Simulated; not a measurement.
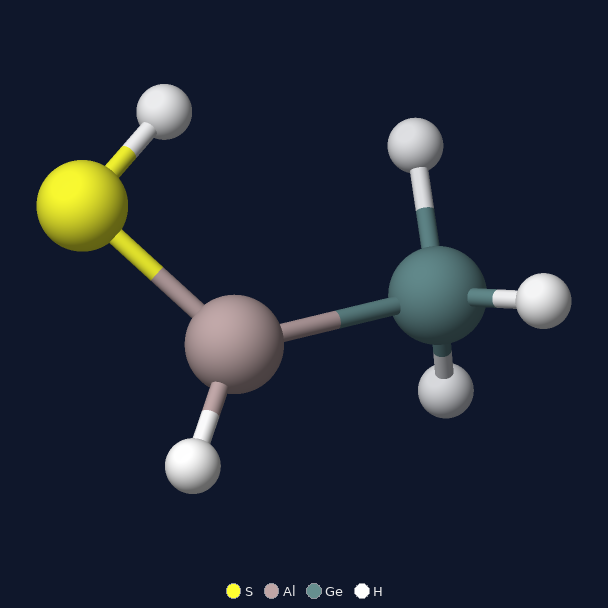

Geometry: atoms displaced at random (about 0.09 Å) from a stationary point of PBE0-D4. Properties computed with RKS PBE-D4/def2-TZVPP.

Computed properties:

The species is AlGeH5S (`[SH][AlH][GeH3]`).
- dipole moment: 1.41 D
- dispersion correction: −15.6 kJ/mol

The PBE-D4/def2-TZVPP run behind this (8 atoms in its input) needed 2.6 s of wall time on 2 threads (processor not recorded). The program was a development build.
